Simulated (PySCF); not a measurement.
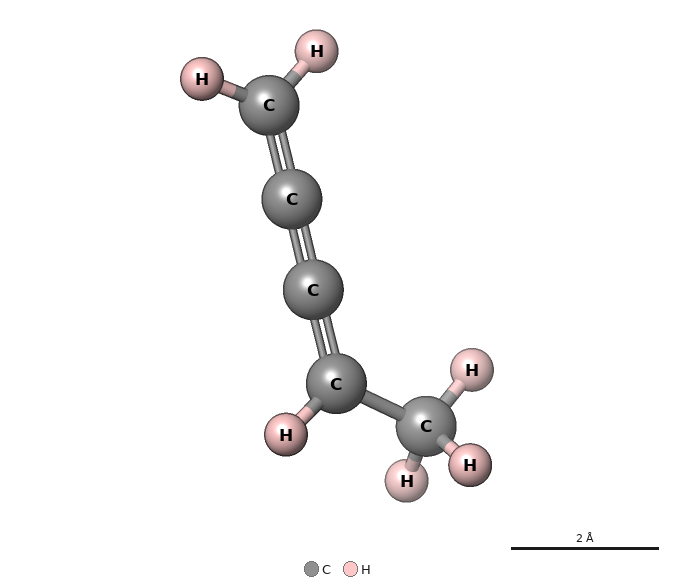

Depth is shown by fading: the farther an atom, the more it takes the colour of the background. The geometry was computed by an optimisation with PBE0-D3(BJ)/def2-SVP. No frequency run is at hand to confirm it as a minimum. Masses are those of the most abundant isotopes; constants are for the rigid equilibrium geometry.

### Classify the rotor and give the rotational constants (cm⁻¹).

An asymmetric top (Cs): A = 1.01, B = 0.0733, C = 0.0692 cm⁻¹. Ray's parameter κ is −0.99, close to the prolate limit.

Cost: the PBE0-D3(BJ)/def2-SVP geometry optimisation behind this (11 atoms in its input) needed 11 s (wall time) on one thread (processor not recorded).
